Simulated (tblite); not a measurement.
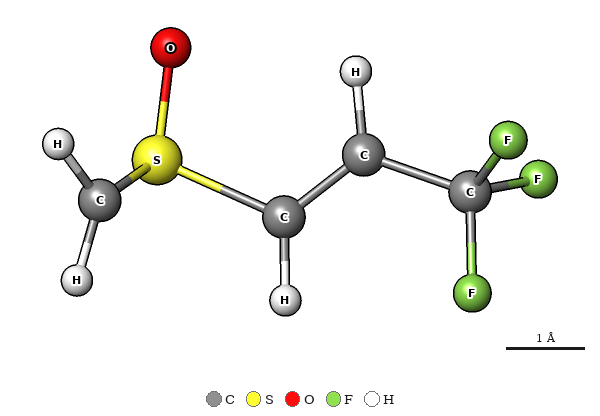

Figure 1. The structure (ball-and-stick view, seen at a tilt).

## C4H4F3OS: frequency calculation

- system: C4H4F3OS, multiplicity 2
- method: GFN2-xTB harmonic vibrations, gas phase (tblite 0.8.0)

It belongs to a series of runs on one base structure; here: H removed from sp3 C.

Log:
```
mode    cm-1     km/mol
  1      21.0      2.34
  2      66.5      0.12
  3      97.2      5.41
  4     105.9      4.36
  5     188.0      0.42
  6     227.5      2.72
  7     233.8      2.76
  8     349.0     29.20
  9     356.7      9.72
 10     373.6      4.94
 11     425.2     16.50
 12     492.0      2.38
 13     496.8      9.33
 14     557.5    102.24
 15     595.9     17.87
 16     677.3     12.21
 17     736.1      7.75
 18     762.8      4.23
 19     831.3      7.85
 20     840.6     18.51
 21     982.0     15.42
 22    1036.8    179.17
 23    1049.0    319.82
 24    1113.4     86.39
 25    1146.7    344.40
 26    1181.0    191.47
 27    1228.2     88.27
 28    1305.1      2.65
 29    1678.4     32.46
 30    3069.8      4.15
 31    3114.3      3.17
 32    3115.4      0.53
 33    3177.6      3.40
```

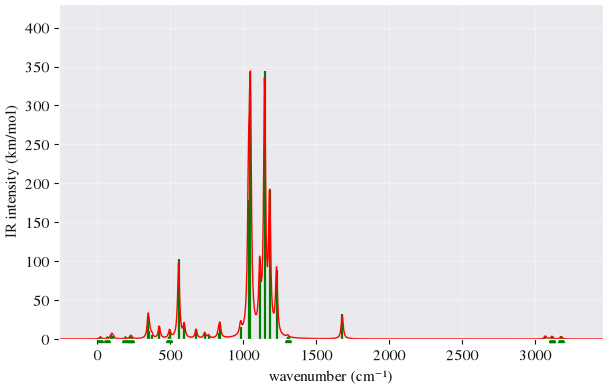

Figure 2. Harmonic infrared spectrum, unscaled: sticks (degenerate modes added up, dark ones marked on the axis) with a Lorentzian envelope of 16 cm⁻¹ full width, scaled to the tallest stick. 33 modes from 21 to 3178 cm⁻¹, none imaginary. The strongest line is at 1147 cm⁻¹ (344 km/mol).

This output came from the following input.

The input:
```
{"job": {"kind": "ir", "xc": "GFN2-xTB", "basis": "xTB"}, "charge": 0, "multiplicity": 2}
C     -2.507911    -0.666965     0.098236
S     -1.759071     0.664409    -0.721884
O     -1.735106     1.813814     0.170058
C     -0.081187    -0.088507    -0.643950
C      0.847117     0.500001     0.081371
C      2.239569    -0.029920     0.241140
F      2.609993    -0.081959     1.528174
F      3.143482     0.741525    -0.385333
F      2.387388    -1.267421    -0.254140
H     -2.695779    -1.549431    -0.483152
H     -3.140118    -0.453787     0.938985
H      0.045266    -1.001730    -1.199381
H      0.641968     1.420457     0.612147
```

The first line tells a small driver script what to run in tblite; the rest is the geometry in Å.

Command:
```bash
OMP_NUM_THREADS=1 python <driver script> task.json out
```

Summary:

- outcome: converged
- total energy: −870.1827 eV
- zero-point energy: 45.2210 kcal/mol
- hardware: 1 CPU thread, shared host
- peak memory: 0.18 GiB

Run time: the GFN2-xTB harmonic vibrations run behind this (13 atoms in its input) took 0.37 s of wall time on one thread of Arm Neoverse V2. The machine was shared with other jobs.
